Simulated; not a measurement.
Input

```
crystal:
  periodic: [false, false, false]
  atoms:
    - {symbol: C, position_ang: [-0.619928, -0.506783, -0.892214]}
    - {symbol: Ga, position_ang: [3.273950, 1.473149, 0.521299]}
    - {symbol: O, position_ang: [1.746409, 0.470040, 0.641472]}
    - {symbol: Si, position_ang: [0.344144, -0.367204, 0.503620]}
    - {symbol: H, position_ang: [-1.539039, -1.099038, -0.852470]}
    - {symbol: H, position_ang: [-0.015235, -1.022146, 1.782543]}
    - {symbol: H, position_ang: [-0.384761, -0.037560, -1.850669]}
basis:
  gaussian: {orbitals: def2-TZVPD}
output: {forces: true, orbitals: {seedname: orbitals}}
hamiltonian: {xc: {name: PBE0}}
```

Launched as:

```sh
dft run input.yaml --threads 2 --pin off --max-ram 4350MiB --events-out events.jsonl --progress --plain --runs-dir runs
```

Geometry: B3LYP-D3(BJ)/def2-SVP.

These are results of isolated molecule in a Gaussian basis; Kohn-Sham density functional theory, functional PBE0, not measurements.

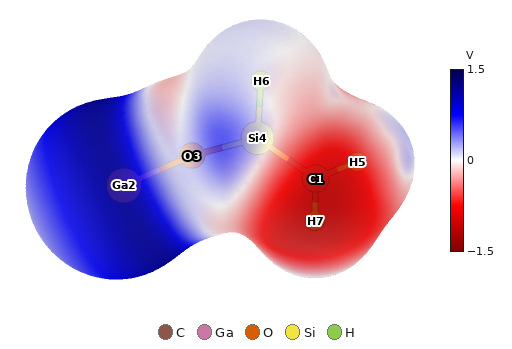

CH3GaOSi. The molecular electrostatic potential painted on the density surface at 0.001 e/bohr³, seen at a tilt; red is negative and blue positive.

### Where is the surface potential most negative and most positive?

The most negative region (about −1.2 V) lies over the π face of C1, the most positive (about +1.2 V) over Ga2.

### What dipole moment does the calculation give?

Its dipole moment is 2.87 D.

Run time: the run behind this (7 atoms in its input) took 7.8 s (wall time) on 2 threads of Arm Neoverse V1. The host was shared with other jobs. The program was a development build.
